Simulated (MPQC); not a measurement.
# AlHF (SMILES [F][AlH]): ROHF/6-31G(d) (spherical functions)

Aim: the energy change on altering one bond length of AlHF at ROHF/6-31G* (spherical functions), from 2 runs. 

The results are computed with MPQC 2.3.1.

9 further runs of the same task are left out: 5 that didn't finish, 4 set aside as unsound or not needed.

## (1) The structure to begin with

AlHF has 3 atoms, charge 0, and is taken as a doublet. SMILES: `[F][AlH]`. The coordinates come from a PBE0-D4/def2-TZVP relaxation.

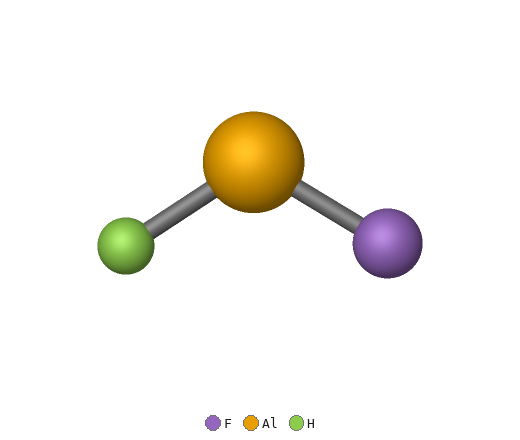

The structure, seen from a chosen angle (fluorine purple, aluminium amber, hydrogen green).

## (2) Energy and gradient at ROHF/6-31G(d) (spherical functions)

Contents of run.in:

```
% AlFH
molecule<Molecule>: (
  symmetry = c1
  unit = angstrom
  { atoms geometry } = {
    F  [ 0.907100       0.893200       0.585600 ]
    Al [ -0.432500       0.318000      -0.199500 ]
    H  [ -0.485400      -1.276100      -0.399300 ]
  }
)
basis<GaussianBasisSet>: (
  name = "6-31G*"
  molecule = $:molecule
  basisdir = "."
  puream = yes
)
mpqc: (
  checkpoint = no
  savestate = no
  restart = no
  do_energy = yes
  do_gradient = yes
  optimize = no
  mole<HSOSHF>: (
    molecule = $:molecule
    basis = $:basis
    total_charge = 0
    multiplicity = 2
    memory = 1000000000
    print_evals = yes
    print_npa = yes
    maxiter = 100
    guess_wavefunction<ExtendedHuckelWfn>: (
      molecule = $:molecule
      total_charge = 0
      multiplicity = 2
      basis<GaussianBasisSet>: (
        name = "STO-3G"
        molecule = $:molecule
      )
    )
  )
)
```

The basis set 6-31G* is read from a file made from the Basis Set Exchange's data (not shown).

Command:

```console
mpqc run.in > run.out
```

What it wrote:

```text
MPQC: Massively Parallel Quantum Chemistry
[...]
  HSOSSCF::init: total charge = 0
[...]
  iter     1 energy = -319.5085914069 delta = 2.24151e-01
[...]
  LUMO is    13   A =   0.049032
  total scf energy = -341.9514766957
[...]
Value of the MolecularEnergy: -341.9514766957
  Gradient of the MolecularEnergy:
      1    0.0049569181
      2    0.0014494850
      3    0.0028321737
      4   -0.0053875591
      5    0.0027660736
      6   -0.0026118652
      7    0.0004306410
      8   -0.0042155586
      9   -0.0002203085
  Function Parameters:
    value_accuracy    = 4.676608e-09 (1.000000e-08) (computed)
[...]
      symmetry = c1
[...]
      nbasis = 34
[...]
```

Wall time 0.5 s (1 thread of Arm Neoverse V2, shared host).

## (3) The distorted shape at the same level

Contents of mol.in:

```
% emacs should use -*- KeyVal -*- mode
molecule<Molecule>: (
    symmetry = c1
    unit = angstrom
    { atoms geometry } = {
        F  [ 1.576866     1.180786     0.978130 ]
        Al [ -0.432500     0.318000    -0.199500 ]
        H  [ -0.485400    -1.276100    -0.399300 ]
    }
)
basis<GaussianBasisSet>: (
    name = "6-31G*"
    molecule = $:molecule
    basisdir = "."
    puream = yes
)
mpqc: (
    checkpoint = no
    savestate = no
    restart = no
    do_energy = yes
    do_gradient = yes
    optimize = no
    mole<HSOSHF>: (
        molecule = $:molecule
        basis = $:basis
        total_charge = 0
        multiplicity = 2
        memory = 1000000000
        print_evals = yes
        print_npa = yes
        maxiter = 100
        guess_wavefunction<ExtendedHuckelWfn>: (
            molecule = $:molecule
            total_charge = 0
            multiplicity = 2
            basis<GaussianBasisSet>: (
                name = "STO-3G"
                molecule = $:molecule
            )
        )
    )
)
```

The basis set 6-31G* is read from a file made from the Basis Set Exchange's data (not shown).

Command:

```console
mpqc mol.in > mol.out
```

What it wrote:

```text
MPQC: Massively Parallel Quantum Chemistry
[...]
  HSOSSCF::init: total charge = 0
[...]
  iter     1 energy = -316.1868455402 delta = 2.18552e-01
[...]
  LUMO is    13   A =   0.006259
  total scf energy = -341.8238228003
[...]
Value of the MolecularEnergy: -341.8238228003
  Gradient of the MolecularEnergy:
      1    0.0684075090
      2    0.0306936421
      3    0.0402334842
      4   -0.0664876424
      5   -0.0230047013
      6   -0.0383709195
      7   -0.0019198666
      8   -0.0076889409
      9   -0.0018625647
  Function Parameters:
    value_accuracy    = 4.528080e-09 (1.000000e-08) (computed)
[...]
      symmetry = c1
[...]
      nbasis = 34
[...]
```

It took 0.46 s on 1 thread of Arm Neoverse V2, shared host.

## (4) Summary of results

At ROHF/6-31G* (spherical functions):

| quantity | value |
| --- | --- |
| first shape: total energy | -341.95148 Eh |
| first shape: largest force on an atom | 0.339 eV/Å |
| distorted shape: total energy | -341.82382 Eh |
| distorted shape: largest force on an atom | 4.376 eV/Å |
| energy change with the F1–Al2 bond stretched from 1.656 to 2.484 Å | 3.474 eV |

What this shows: With the F1–Al2 bond stretched from 1.656 to 2.484 Å the energy rises by 3.47 eV (335 kJ/mol). The first shape isn't relaxed at this level, so the change isn't measured from a minimum. The largest force (first shape) is 0.34 eV/Å: the shape isn't a stationary point for this species at this level.
